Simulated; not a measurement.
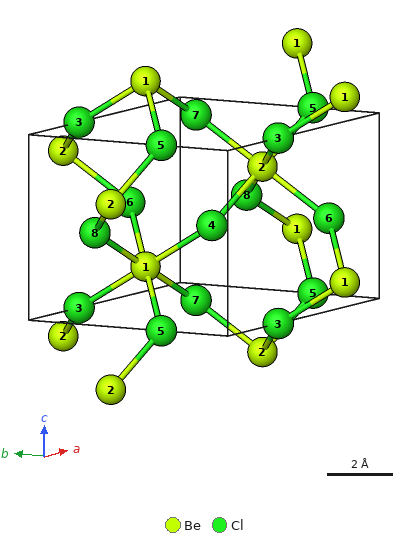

*The starting structure (ball-and-stick view of the cell of the calculation, seen at an oblique angle; bonded neighbours outside the cell are drawn too; atoms are numbered from 1 in the order of the input).*

Near neighbours in the crystal (not all of them lie inside the picture): Be has 6 Cl at 2.60 Å; Cl has 2 Be at 2.60 Å.

## Run report: BeCl3, geometry relaxation (part 1 of 2)

- system: BeCl3 (P6₃22, 8 atoms in the cell)
- method: DFT PBE, scalar-relativistic, plane waves, PAW, no spin polarisation

The structure was made by swapping elements on the sites of another compound; it need not be a known phase. It belongs to a series of runs on one base structure; here: ReO3 type (P6_322, No. 182). Figures and captions count atoms from 1; the log counts them from 0 in places.

**Output**
```
Engine: dft, x86_64-unknown-linux-gnu
Pseudopotentials: kind: paw
Pseudopotential: Be, paw, valence charge 2, recommended cutoff 420 eV (normal), Be.paw
Pseudopotential: Cl, paw, valence charge 7, recommended cutoff 420 eV (normal), Cl.paw
Functional definition: PBE
  parameter kappa = 0.804
  parameter beta = 0.06672455060314922
  exchange = pbe_x(kappa = kappa, mu = beta*pi^2/3)
  correlation = pbe_c(beta = beta)
Crystal: 8 atoms, lattice volume = 210.178 Å³
Basis set: ecut = 420 eV, 4111 PW (Γ), exchange–correlation on 90×90×80 points (8 copies of the dense FFT grid, shifted against one another)
Bands: 31, of which v1, the nominal top of the filled ones, is band 23 counted from 1 (22 counted from 0)
Symmetry: 12 space group operations
Space group: P6322 (ITA 182), of the structure as read, at distance tolerance 5.9e-5 Å
k-points: 9 of 36
Non-local potential: Be, projectors of the file, l = 0: 2, l = 1: 2, l = 2: 1
Non-local potential: Cl, projectors of the file, l = 0: 2, l = 1: 2, l = 2: 2
PAW form: soft (Blöchl's): semilocal exchange-correlation on the pseudo side does not see the compensation charge
PAW one-centre angular grid: Be, 110 points (default); XC on 64 Gauss nodes
PAW one-centre angular grid: Cl, 110 points (default); XC on 64 Gauss nodes
Initial density: superposition of atomic densities (neutral atoms: chi_scale 0, normalization atom), corrected by the library's trained network
Initial wavefunctions: pseudopotential atomic-orbital guess
Functional: x = pbe(κ = 0.804, μ = 0.2195149727645171), c = pbe(β = 0.06672455060314922)
SCF iter   1: F=—  HF=-6664.122459 eV  |F-HF|=—  |Δ(HF+E_count)|=         —  Δρ=1.46e-3  dr2=4.68e-3  ethr=1.77e-3  ⟨swp⟩=7.8  Hψ=1434  notcnv=0  defer=8
preconditioner: auto → LDOS  [metal: Δε(μ)=0.019 eV  Ē_g=9.538 eV  σ=0.100 eV  W_gap=0.11  n_scr=26 (ndim 8)  ℏωp=17.4 eV  f_vac=0.018  D(μ)=19.99/eV (n_scr^D=252)  β→1.0]
SCF iter   2: F=—  HF=-6664.122607 eV  |F-HF|=—  |Δ(HF+E_count)|=   1.49e-4  Δρ=7.67e-4  dr2=9.75e-4  ethr=1.02e-5  ⟨swp⟩=2.1  Hψ=509  notcnv=0  defer=12
SCF iter   3: F=—  HF=-6664.122533 eV  |F-HF|=—  |Δ(HF+E_count)|=   7.42e-5  Δρ=2.39e-4  dr2=1.72e-4  ethr=2.12e-6  ⟨swp⟩=2.0  Hψ=464  notcnv=0  defer=12
SCF iter   4: F=—  HF=-6664.122514 eV  |F-HF|=—  |Δ(HF+E_count)|=   1.91e-5  Δρ=1.01e-4  dr2=1.73e-5  ethr=3.73e-7  ⟨swp⟩=2.0  Hψ=402  notcnv=0  defer=12
SCF iter   5: F=—  HF=-6664.122492 eV  |F-HF|=—  |Δ(HF+E_count)|=   2.19e-5  Δρ=2.45e-5  dr2=1.12e-6  ethr=3.76e-8  ⟨swp⟩=2.7  Hψ=496  notcnv=0  defer=12
SCF iter   6: F=-6664.122492 eV  HF=-6664.122492 eV  |F-HF|=2.98e-8  |Δ(HF+E_count)|=   9.25e-8  Δρ=6.28e-6  dr2=8.68e-8  ethr=2.17e-10  ⟨swp⟩=8.4  Hψ=1414  notcnv=0
SCF 1 converged in 6 iterations: F = -6664.122492 eV  dr2 = 8.68e-8
  greatest PAW one-centre occupation: 0.910 electrons in one spin orbital (limit 2), on the Cl atom at site 2 (counted from 0), in its partial waves of l = 0
relax step   1: F+E_penalty+E_count = -6664.12249210 eV  Δ(F+E_penalty+E_count) = +0.000e0 eV  max|allowed force component| = 7.247e-1 eV/Å  Δτ_max = 0.0000 Å  P = -8.872 GPa  Ω = 210.178 Å³  (6 SCF iters, dr2 threshold 1.00e-7 eV, accepted)
Crystal: 8 atoms, lattice volume = 182.482 Å³
Basis set: ecut = 420 eV, 3541 PW (Γ), exchange–correlation on 90×90×80 points (8 copies of the dense FFT grid, shifted against one another)
Initial density: handed on by an earlier stage of this run
Initial wavefunctions: those handed on with the density
iter 1 solved again at ethr=1.98e-4 eV; its pass at ethr=3.10e-3 eV (dr2=9.12e-2 eV) is discarded
SCF iter   1: F=—  HF=-6665.892018 eV  |F-HF|=—  |Δ(HF+E_count)|=         —  Δρ=5.57e-3  dr2=9.41e-2  ethr=1.98e-4  ⟨swp⟩=2.2  Hψ=1471  notcnv=0
preconditioner: auto → LDOS  [metal: Δε(μ)=0.007 eV  Ē_g=10.546 eV  σ=0.100 eV  W_gap=0.04  n_scr=26 (ndim 8)  ℏωp=18.6 eV  f_vac=0.015  D(μ)=18.74/eV (n_scr^D=252)  β→1.0]
SCF iter   2: F=—  HF=-6665.860060 eV  |F-HF|=—  |Δ(HF+E_count)|=   3.20e-2  Δρ=2.00e-3  dr2=6.59e-3  ethr=1.98e-4  ⟨swp⟩=2.2  Hψ=502  notcnv=0
SCF iter   3: F=—  HF=-6665.860371 eV  |F-HF|=—  |Δ(HF+E_count)|=   3.11e-4  Δρ=3.96e-4  dr2=3.08e-4  ethr=1.43e-5  ⟨swp⟩=2.7  Hψ=508  notcnv=0
SCF iter   4: F=—  HF=-6665.860326 eV  |F-HF|=—  |Δ(HF+E_count)|=   4.51e-5  Δρ=1.59e-4  dr2=4.39e-5  ethr=6.69e-7  ⟨swp⟩=2.3  Hψ=466  notcnv=0
SCF iter   5: F=—  HF=-6665.860323 eV  |F-HF|=—  |Δ(HF+E_count)|=   3.66e-6  Δρ=4.33e-5  dr2=3.98e-6  ethr=9.55e-8  ⟨swp⟩=2.0  Hψ=454  notcnv=0
SCF iter   6: F=-6665.860323 eV  HF=-6665.860323 eV  |F-HF|=6.22e-8  |Δ(HF+E_count)|=   6.78e-8  Δρ=1.16e-5  dr2=2.27e-7  ethr=1.74e-9  ⟨swp⟩=6.6  Hψ=1278  notcnv=0
SCF 2 converged in 6 iterations: F = -6665.860323 eV  dr2 = 2.27e-7
  greatest PAW one-centre occupation: 0.910 electrons in one spin orbital (limit 2), on the Cl atom at site 7 (counted from 0), in its partial waves of l = 0
relax step   2: F+E_penalty+E_count = -6665.86032261 eV  Δ(F+E_penalty+E_count) = -1.738e0 eV  max|allowed force component| = 3.115e-1 eV/Å  Δτ_max = 0.1077 Å  P = -6.771 GPa  Ω = 182.482 Å³  energy of the carried Pulay correction = +5.494e-4 eV  (6 SCF iters, dr2 threshold 8.00e-7 eV, accepted)
Crystal: 8 atoms, lattice volume = 158.946 Å³
Basis set: ecut = 420 eV, 3137 PW (Γ), exchange–correlation on 90×90×80 points (8 copies of the dense FFT grid, shifted against one another)
iter 1 solved again at ethr=1.84e-4 eV; its pass at ethr=3.10e-3 eV (dr2=8.49e-2 eV) is discarded
SCF iter   1: F=—  HF=-6666.663145 eV  |F-HF|=—  |Δ(HF+E_count)|=         —  Δρ=4.95e-3  dr2=8.67e-2  ethr=1.84e-4  ⟨swp⟩=2.2  Hψ=1483  notcnv=0
preconditioner: auto → Kerker (q_TF=auto, 2.219 Å⁻¹)  [metal: Δε(μ)=0.014 eV  Ē_g=11.295 eV  σ=0.100 eV  W_gap=0.08  n_scr=26 (ndim 8)  ℏωp=20.0 eV  f_vac=0.008  D(μ)=15.96/eV (n_scr^D=198)]
SCF iter   2: F=—  HF=-6666.643519 eV  |F-HF|=—  |Δ(HF+E_count)|=   1.96e-2  Δρ=3.12e-3  dr2=4.01e-2  ethr=1.84e-4  ⟨swp⟩=1.0  Hψ=279  notcnv=0
SCF iter   3: F=—  HF=-6666.629160 eV  |F-HF|=—  |Δ(HF+E_count)|=   1.44e-2  Δρ=6.95e-4  dr2=1.32e-3  ethr=8.72e-5  ⟨swp⟩=2.1  Hψ=493  notcnv=0
SCF iter   4: F=—  HF=-6666.629250 eV  |F-HF|=—  |Δ(HF+E_count)|=   8.99e-5  Δρ=1.93e-4  dr2=1.07e-4  ethr=2.88e-6  ⟨swp⟩=2.7  Hψ=501  notcnv=0
SCF iter   5: F=—  HF=-6666.629188 eV  |F-HF|=—  |Δ(HF+E_count)|=   6.14e-5  Δρ=6.63e-5  dr2=1.66e-5  ethr=2.33e-7  ⟨swp⟩=2.6  Hψ=481  notcnv=0
SCF iter   6: F=—  HF=-6666.629205 eV  |F-HF|=—  |Δ(HF+E_count)|=   1.66e-5  Δρ=2.23e-5  dr2=1.96e-6  ethr=3.62e-8  ⟨swp⟩=2.2  Hψ=445  notcnv=0
SCF iter   7: F=-6666.629207 eV  HF=-6666.629207 eV  |F-HF|=1.02e-7  |Δ(HF+E_count)|=   1.86e-6  Δρ=6.67e-6  dr2=1.45e-7  ethr=1.74e-9  ⟨swp⟩=7.9  Hψ=1289  notcnv=0
SCF 3 converged in 7 iterations: F = -6666.629207 eV  dr2 = 1.45e-7
  greatest PAW one-centre occupation: 0.911 electrons in one spin orbital (limit 2), on the Cl atom at site 7 (counted from 0), in its partial waves of l = 0
relax step   3: F+E_penalty+E_count = -6666.62920698 eV  Δ(F+E_penalty+E_count) = -7.689e-1 eV  max|allowed force component| = 8.137e-2 eV/Å  Δτ_max = 0.0208 Å  P = -2.765 GPa  Ω = 158.946 Å³  energy of the carried Pulay correction = +1.081e-3 eV  (7 SCF iters, dr2 threshold 8.00e-7 eV, accepted)
Crystal: 8 atoms, lattice volume = 139.572 Å³
Basis set: ecut = 420 eV, 2741 PW (Γ), exchange–correlation on 90×90×80 points (8 copies of the dense FFT grid, shifted against one another)
iter 1 solved again at ethr=1.95e-4 eV; its pass at ethr=3.10e-3 eV (dr2=8.95e-2 eV) is discarded
SCF iter   1: F=—  HF=-6666.797063 eV  |F-HF|=—  |Δ(HF+E_count)|=         —  Δρ=6.81e-3  dr2=9.06e-2  ethr=1.95e-4  ⟨swp⟩=2.2  Hψ=1506  notcnv=0
preconditioner: auto → Kerker (q_TF=auto, 2.268 Å⁻¹)  [metal: Δε(μ)=0.044 eV  Ē_g=11.854 eV  σ=0.100 eV  W_gap=0.24  n_scr=26 (ndim 8)  ℏωp=21.3 eV  f_vac=0.000  D(μ)=12.63/eV (n_scr^D=150)]
SCF iter   2: F=—  HF=-6666.778594 eV  |F-HF|=—  |Δ(HF+E_count)|=   1.85e-2  Δρ=4.02e-3  dr2=3.99e-2  ethr=1.95e-4  ⟨swp⟩=1.0  Hψ=279  notcnv=0
SCF iter   3: F=—  HF=-6666.765983 eV  |F-HF|=—  |Δ(HF+E_count)|=   1.26e-2  Δρ=8.88e-4  dr2=1.58e-3  ethr=8.68e-5  ⟨swp⟩=2.7  Hψ=498  notcnv=0
SCF iter   4: F=—  HF=-6666.766064 eV  |F-HF|=—  |Δ(HF+E_count)|=   8.12e-5  Δρ=1.88e-4  dr2=1.11e-4  ethr=3.44e-6  ⟨swp⟩=2.4  Hψ=467  notcnv=0
SCF iter   5: F=—  HF=-6666.766039 eV  |F-HF|=—  |Δ(HF+E_count)|=   2.57e-5  Δρ=6.99e-5  dr2=1.37e-5  ethr=2.42e-7  ⟨swp⟩=2.0  Hψ=405  notcnv=0
SCF iter   6: F=—  HF=-6666.766051 eV  |F-HF|=—  |Δ(HF+E_count)|=   1.22e-5  Δρ=2.03e-5  dr2=1.23e-6  ethr=2.98e-8  ⟨swp⟩=2.2  Hψ=443  notcnv=0
SCF iter   7: F=-6666.766051 eV  HF=-6666.766051 eV  |F-HF|=4.93e-8  |Δ(HF+E_count)|=   7.76e-7  Δρ=5.48e-6  dr2=5.82e-8  ethr=1.74e-9  ⟨swp⟩=7.4  Hψ=1313  notcnv=0
SCF 4 converged in 7 iterations: F = -6666.766051 eV  dr2 = 5.82e-8
  greatest PAW one-centre occupation: 0.913 electrons in one spin orbital (limit 2), on the Cl atom at site 7 (counted from 0), in its partial waves of l = 0
relax step   4: F+E_penalty+E_count = -6666.76605149 eV  Δ(F+E_penalty+E_count) = -1.368e-1 eV  max|allowed force component| = 4.689e-2 eV/Å  Δτ_max = 0.1100 Å  P = +1.717 GPa  Ω = 139.572 Å³  energy of the carried Pulay correction = +1.573e-3 eV  (7 SCF iters, dr2 threshold 8.00e-7 eV, accepted)
Crystal: 8 atoms, lattice volume = 146.344 Å³
Basis set: ecut = 420 eV, 2861 PW (Γ), exchange–correlation on 90×90×80 points (8 copies of the dense FFT grid, shifted against one another)
iter 1 solved again at ethr=3.06e-5 eV; its pass at ethr=3.10e-3 eV (dr2=1.41e-2 eV) is discarded
SCF iter   1: F=—  HF=-6666.800049 eV  |F-HF|=—  |Δ(HF+E_count)|=         —  Δρ=2.61e-3  dr2=1.42e-2  ethr=3.06e-5  ⟨swp⟩=1.7  Hψ=1460  notcnv=0
preconditioner: auto → Kerker (q_TF=auto, 2.250 Å⁻¹)  [metal: Δε(μ)=0.012 eV  Ē_g=11.771 eV  σ=0.100 eV  W_gap=0.07  n_scr=26 (ndim 8)  ℏωp=20.8 eV  f_vac=0.004  D(μ)=13.18/eV (n_scr^D=162)]
SCF iter   2: F=—  HF=-6666.797264 eV  |F-HF|=—  |Δ(HF+E_count)|=   2.79e-3  Δρ=1.56e-3  dr2=6.61e-3  ethr=3.06e-5  ⟨swp⟩=1.0  Hψ=279  notcnv=0
SCF iter   3: F=—  HF=-6666.795301 eV  |F-HF|=—  |Δ(HF+E_count)|=   1.96e-3  Δρ=3.74e-4  dr2=2.82e-4  ethr=1.44e-5  ⟨swp⟩=2.9  Hψ=549  notcnv=0
SCF iter   4: F=—  HF=-6666.795235 eV  |F-HF|=—  |Δ(HF+E_count)|=   6.57e-5  Δρ=7.91e-5  dr2=2.37e-5  ethr=6.14e-7  ⟨swp⟩=2.8  Hψ=493  notcnv=0
SCF iter   5: F=—  HF=-6666.795247 eV  |F-HF|=—  |Δ(HF+E_count)|=   1.15e-5  Δρ=3.26e-5  dr2=3.18e-6  ethr=5.15e-8  ⟨swp⟩=2.0  Hψ=420  notcnv=0
SCF iter   6: F=-6666.795250 eV  HF=-6666.795249 eV  |F-HF|=1.17e-7  |Δ(HF+E_count)|=   2.60e-6  Δρ=9.30e-6  dr2=2.55e-7  ethr=1.74e-9  ⟨swp⟩=7.4  Hψ=1340  notcnv=0
SCF 5 converged in 6 iterations: F = -6666.795250 eV  dr2 = 2.55e-7
  greatest PAW one-centre occupation: 0.912 electrons in one spin orbital (limit 2), on the Cl atom at site 6 (counted from 0), in its partial waves of l = 0
relax step   5: F+E_penalty+E_count = -6666.79524958 eV  Δ(F+E_penalty+E_count) = -2.920e-2 eV  max|allowed force component| = 4.152e-2 eV/Å  Δτ_max = 0.0417 Å  P = -0.241 GPa  Ω = 146.344 Å³  energy of the carried Pulay correction = +1.395e-3 eV  (6 SCF iters, dr2 threshold 8.00e-7 eV, accepted)
Crystal: 8 atoms, lattice volume = 145.363 Å³
iter 1 solved again at ethr=3.03e-6 eV; its pass at ethr=3.10e-3 eV (dr2=1.39e-3 eV) is discarded
SCF iter   1: F=—  HF=-6666.799692 eV  |F-HF|=—  |Δ(HF+E_count)|=         —  Δρ=8.57e-4  dr2=6.75e-4  ethr=3.03e-6  ⟨swp⟩=3.1  Hψ=1552  notcnv=0
preconditioner: auto → Kerker (q_TF=auto, 2.252 Å⁻¹)  [metal: Δε(μ)=0.024 eV  Ē_g=11.792 eV  σ=0.100 eV  W_gap=0.13  n_scr=26 (ndim 8)  ℏωp=20.9 eV  f_vac=0.002  D(μ)=12.92/eV (n_scr^D=162)]
SCF iter   2: F=—  HF=-6666.799459 eV  |F-HF|=—  |Δ(HF+E_count)|=   2.33e-4  Δρ=4.30e-4  dr2=2.19e-4  ethr=1.47e-6  ⟨swp⟩=1.0  Hψ=279  notcnv=0
SCF iter   3: F=—  HF=-6666.799412 eV  |F-HF|=—  |Δ(HF+E_count)|=   4.68e-5  Δρ=6.97e-5  dr2=1.28e-5  ethr=4.75e-7  ⟨swp⟩=2.0  Hψ=487  notcnv=0
SCF iter   4: F=—  HF=-6666.799412 eV  |F-HF|=—  |Δ(HF+E_count)|=   2.78e-7  Δρ=1.93e-5  dr2=9.97e-7  ethr=2.79e-8  ⟨swp⟩=2.2  Hψ=480  notcnv=0
iter 5 did not close the SCF: its close was put off for the readings that it lacked (scf_convergence_deferred on its scf_iter line)
SCF iter   5: F=-6666.799412 eV  HF=-6666.799412 eV  |F-HF|=4.25e-8  |Δ(HF+E_count)|=   1.25e-7  Δρ=6.14e-6  dr2=8.24e-8  ethr=2.17e-9  ⟨swp⟩=2.0  Hψ=421  notcnv=0
SCF iter   6: F=-6666.799412 eV  HF=-6666.799412 eV  |F-HF|=4.23e-9  |Δ(HF+E_count)|=   5.51e-8  Δρ=1.64e-6  dr2=9.30e-9  ethr=1.79e-10  ⟨swp⟩=2.7  Hψ=990  notcnv=0
SCF 6 converged in 6 iterations: F = -6666.799412 eV  dr2 = 9.30e-9
  greatest PAW one-centre occupation: 0.912 electrons in one spin orbital (limit 2), on the Cl atom at site 2 (counted from 0), in its partial waves of l = 0
relax step   6: F+E_penalty+E_count = -6666.79941203 eV  Δ(F+E_penalty+E_count) = -4.162e-3 eV  max|allowed force component| = 5.338e-3 eV/Å  Δτ_max = 0.0098 Å  P = -0.049 GPa  Ω = 145.363 Å³  energy of the carried Pulay correction = +1.420e-3 eV  (6 SCF iters, dr2 threshold 8.00e-7 eV, accepted)
Basis set: ecut = 420 eV, 2861 PW (Γ), exchange–correlation on 80×80×72 points (8 copies of the dense FFT grid, shifted against one another)
Initial wavefunctions: pseudopotential atomic-orbital guess (no wavefunctions were taken with the density)
iter 1 solved again at ethr=3.69e-8 eV; its pass at ethr=3.10e-3 eV (dr2=1.70e-5 eV) is discarded
SCF iter   1: F=—  HF=-6666.798675 eV  |F-HF|=—  |Δ(HF+E_count)|=         —  Δρ=6.95e-5  dr2=5.57e-7  ethr=3.69e-8  ⟨swp⟩=3.0  Hψ=2382  notcnv=0
preconditioner: auto → Kerker (q_TF=auto, 2.252 Å⁻¹)  [metal: Δε(μ)=0.026 eV  Ē_g=11.796 eV  σ=0.100 eV  W_gap=0.14  n_scr=26 (ndim 8)  ℏωp=20.9 eV  f_vac=0.002  D(μ)=12.90/eV (n_scr^D=162)]
SCF iter   2: F=—  HF=-6666.798639 eV  |F-HF|=—  |Δ(HF+E_count)|=   3.60e-5  Δρ=3.64e-5  dr2=1.54e-7  ethr=1.21e-9  ⟨swp⟩=2.1  Hψ=449  notcnv=0
iter 3 did not close the SCF: its close was put off for the readings that it lacked (scf_convergence_deferred on its scf_iter line)
SCF iter   3: F=-6666.798640 eV  HF=-6666.798640 eV  |F-HF|=1.11e-9  |Δ(HF+E_count)|=   1.72e-6  Δρ=9.65e-7  dr2=1.71e-9  ethr=3.34e-10  ⟨swp⟩=2.0  Hψ=487  notcnv=0
iter 4 did not close the SCF: its close was put off for the readings that it lacked (scf_convergence_deferred on its scf_iter line)
SCF iter   4: F=-6666.798640 eV  HF=-6666.798640 eV  |F-HF|=4.37e-11  |Δ(HF+E_count)|=   1.38e-9  Δρ=3.57e-7  dr2=6.54e-10  ethr=3.73e-12  ⟨swp⟩=2.9  Hψ=505  notcnv=0
iter 5 did not close the SCF: its close was put off for the readings that it lacked (scf_convergence_deferred on its scf_iter line)
SCF iter   5: F=-6666.798640 eV  HF=-6666.798640 eV  |F-HF|=1.09e-11  |Δ(HF+E_count)|=  2.29e-10  Δρ=1.19e-7  dr2=4.74e-11  ethr=1.42e-12  ⟨swp⟩=2.1  Hψ=422  notcnv=0
SCF iter   6: F=-6666.798640 eV  HF=-6666.798640 eV  |F-HF|=1.82e-12  |Δ(HF+E_count)|=  2.18e-11  Δρ=2.06e-8  dr2=5.09e-13  ethr=1.00e-12  ⟨swp⟩=3.0  Hψ=792  notcnv=0
SCF 7 converged in 6 iterations: F = -6666.798640 eV  dr2 = 5.09e-13
  greatest PAW one-centre occupation: 0.912 electrons in one spin orbital (limit 2), on the Cl atom at site 7 (counted from 0), in its partial waves of l = 0
relax step   7: F+E_penalty+E_count = -6666.79864033 eV  Δ(F+E_penalty+E_count) = +7.717e-4 eV  max|allowed force component| = 5.302e-3 eV/Å  Δτ_max = 0.0000 Å  P = -0.052 GPa  Ω = 145.363 Å³  stress off target by 2.29e-1 GPa  SCF on the basis re-selected at this cell (its energy is not comparable with the rows above)  (6 SCF iters)
```

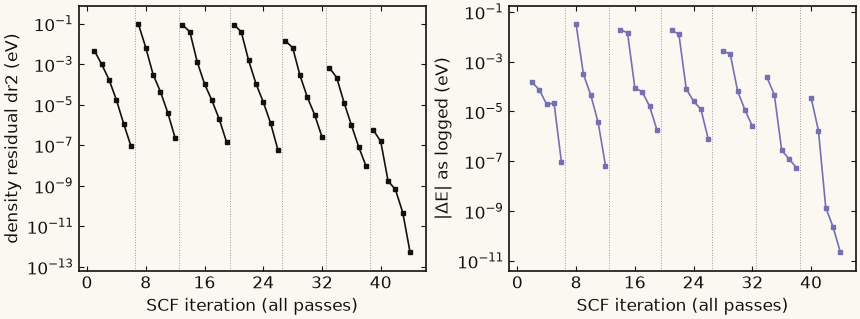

*Convergence of the self-consistent field: density residual dr2 and size of the energy change against the SCF iteration. The dotted lines part the SCF passes of the relaxation: geometry steps, rejected trials and re-solves on a re-selected basis.*

The 7 passes take 6 to 7 iterations each, 44 in all.

Run time: the PBE cell relaxation behind this (8 atoms in its input) took 32 s of wall time on one thread of Intel Xeon Platinum 8488C (Sapphire Rapids), with a peak memory of 0.43 GiB. The command was `dft run input.yaml --threads 1 --pin off --max-ram 2560MiB --backend cpu --events-out ev --progress --plain --runs-dir out`. The host was shared, and the program was a development build.
